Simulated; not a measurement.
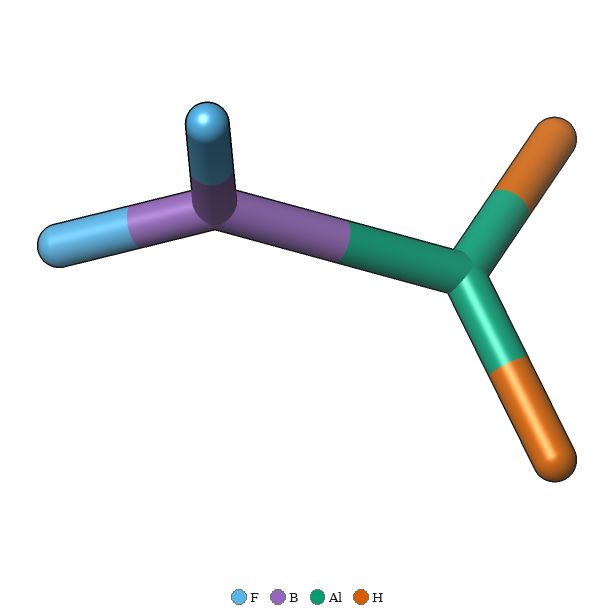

Starting geometry of the run.

The calculation was set up as follows.

```yaml
crystal:
  periodic: [false, false, false]
  atoms:
    - {symbol: F, position_ang: [1.404856, -1.299361, 0.963637]}
    - {symbol: B, position_ang: [0.273440, -1.030280, 0.326821]}
    - {symbol: F, position_ang: [-0.514117, -2.077019, 0.121531]}
    - {symbol: Al, position_ang: [-0.245904, 0.957541, -0.325427]}
    - {symbol: H, position_ang: [0.183164, 1.461115, -1.767944]}
    - {symbol: H, position_ang: [-1.059240, 1.924005, 0.635281]}
basis:
  gaussian: {orbitals: def2-SVP}
hamiltonian: {xc: {name: revPBE}, dispersion: d3bj}
md: {timestep: 1 fs, n_steps: 30, ensemble: nvt_nose_hoover, temperature: 1500, initial_velocities: maxwell_boltzmann, seed: 179}
```

It was started with:

```sh
dft run in.yaml --threads 2 --pin off --events-out ev --progress --plain --max-ram 4352MiB
```

Result (its end):

```
mean field -12731.02802834 eV, -467.8566506409 hartree, gradient 2.2e-5 eV, S^2 0.000000; 1 other end points of the search recorded, 0 dependent functions left out
the calculation of the forces begins
reference -12731.02807499 eV, -467.8566523553 hartree; 19, 19 occupied and 51, 51 virtual orbitals, 759 factors
md step    30: t =    30.00 fs  T =  1087.0 K  F+E_penalty+E_count = -12731.20665872 eV  E_kin = 0.562010 eV  conserved = -12730.65876629 eV  (25 SCF iters, 3 dispersion substeps)
Total energy: -12731.20670537 eV, -467.8632169005 hartree
Atom 0 at     1.414519    -1.159712     0.999642 Å, force    -0.916986    -1.014336    -0.443955 eV/Å
Atom 1 at     0.244986    -1.096336     0.277960 Å, force     0.800889     1.793811     0.350185 eV/Å
Atom 2 at    -0.575929    -2.104717     0.062297 Å, force     0.240391    -1.112574     0.315115 eV/Å
Atom 3 at    -0.204510     0.912542    -0.300375 Å, force    -0.063832     0.158552     0.825625 eV/Å
Atom 4 at    -0.348246     1.230551    -1.834844 Å, force    -0.067795     0.393159    -0.354112 eV/Å
Atom 5 at    -0.347819     1.957451     0.993408 Å, force     0.007333    -0.218613    -0.692858 eV/Å
Dipole moment:    -0.050889     0.045809    -0.091224 e Å
```

Self-consistency was reached.

The calculation behind this (6 atoms in its input) took 25 s on 2 threads of Arm Neoverse V1. The host was shared, so the time is rough. The program was a development build.
